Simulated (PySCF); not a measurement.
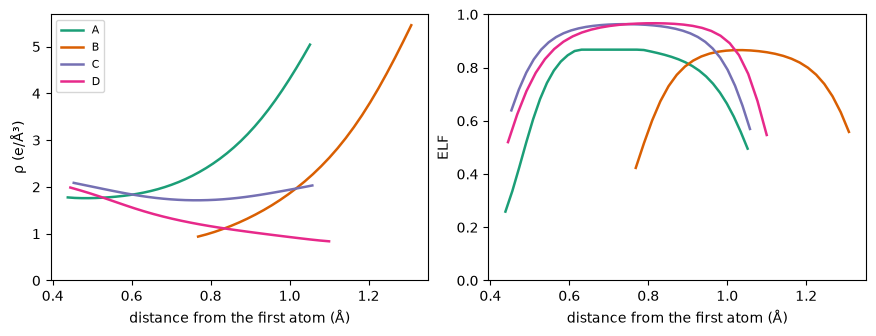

Figure. C$_{8}$H$_{20}$O$_{2}$Si (SMILES CCO[Si](CC)(CC)OCC). Electron density and ELF along straight lines between neighbouring atoms. The curves leave out the atomic cores.

Geometry: PBE0-D3(BJ)/def2-SVP.

All numbers below come from PBE0/pcSseg-1, SCF density, gas phase, non-relativistic (PySCF 2.14.0).

```yaml
atoms:
  - { symbol: Si, position_ang: [0.1898, -0.0707, 0.2532] }
  - { symbol: C, position_ang: [0.2603, 0.1289, 2.1135] }
  - { symbol: C, position_ang: [0.2375, 1.5719, 2.6147] }
  - { symbol: H, position_ang: [1.1479, -0.4056, 2.4966] }
  - { symbol: H, position_ang: [-0.6122, -0.4222, 2.5075] }
  - { symbol: H, position_ang: [0.2047, 1.6202, 3.7146] }
  - { symbol: H, position_ang: [1.1266, 2.1343, 2.2900] }
  - { symbol: H, position_ang: [-0.6413, 2.1061, 2.2237] }
  - { symbol: C, position_ang: [1.8409, 0.1109, -0.6225] }
  - { symbol: C, position_ang: [2.5091, 1.4743, -0.4581] }
  - { symbol: H, position_ang: [1.6632, -0.1067, -1.6910] }
  - { symbol: H, position_ang: [2.5126, -0.6931, -0.2710] }
  - { symbol: H, position_ang: [3.4383, 1.5528, -1.0444] }
  - { symbol: H, position_ang: [1.8422, 2.2888, -0.7819] }
  - { symbol: H, position_ang: [2.7713, 1.6738, 0.5928] }
  - { symbol: O, position_ang: [-0.8839, 1.0767, -0.2853] }
  - { symbol: C, position_ang: [-1.3316, 1.1932, -1.6138] }
  - { symbol: C, position_ang: [-2.4554, 2.2007, -1.6802] }
  - { symbol: H, position_ang: [-0.4997, 1.5135, -2.2720] }
  - { symbol: H, position_ang: [-1.6762, 0.2112, -1.9869] }
  - { symbol: H, position_ang: [-2.8174, 2.3165, -2.7131] }
  - { symbol: H, position_ang: [-3.2966, 1.8777, -1.0487] }
  - { symbol: H, position_ang: [-2.1148, 3.1822, -1.3174] }
  - { symbol: O, position_ang: [-0.4762, -1.5449, -0.1636] }
  - { symbol: C, position_ang: [0.0526, -2.8142, 0.1105] }
  - { symbol: C, position_ang: [-0.9178, -3.8762, -0.3522] }
  - { symbol: H, position_ang: [1.0273, -2.9494, -0.3993] }
  - { symbol: H, position_ang: [0.2451, -2.9314, 1.1956] }
  - { symbol: H, position_ang: [-0.5269, -4.8845, -0.1475] }
  - { symbol: H, position_ang: [-1.8829, -3.7618, 0.1635] }
  - { symbol: H, position_ang: [-1.0979, -3.7835, -1.4338] }
```

Which curve belongs to which contact (C–C, C–O, C–Si and Si–O)? The first atom named is at distance zero.

Answer. Curve A: C–O (1.40 Å): ρ is about 2 e/Å³ halfway, with its minimum of 1.8 e/Å³ about 0.5 Å from C; the ELF peaks at about 0.85 between the atoms; a polar covalent bond. Curve B: Si–O (1.66 Å): ρ is about 1.1 e/Å³ halfway; the ELF peaks at about 0.85 between the atoms, as expected for a shared but strongly polarised pair. Curve C: C–C (1.51 Å): ρ is about 1.7 e/Å³ halfway; the ELF peaks at about 0.95 between the atoms: a shared electron pair. Curve D: C–Si (1.87 Å): ρ at the midpoint is about 1 e/Å³; the ELF peaks at about 0.95 between the atoms: a covalent bond.

Cost: the PBE0/pcSseg-1 NMR shielding run behind this (31 atoms in its input) took 1.7 min of wall time on 2 threads of AMD EPYC 7R43, with a peak memory of 2.3 GiB. The host was shared with other jobs, which can slow a run.
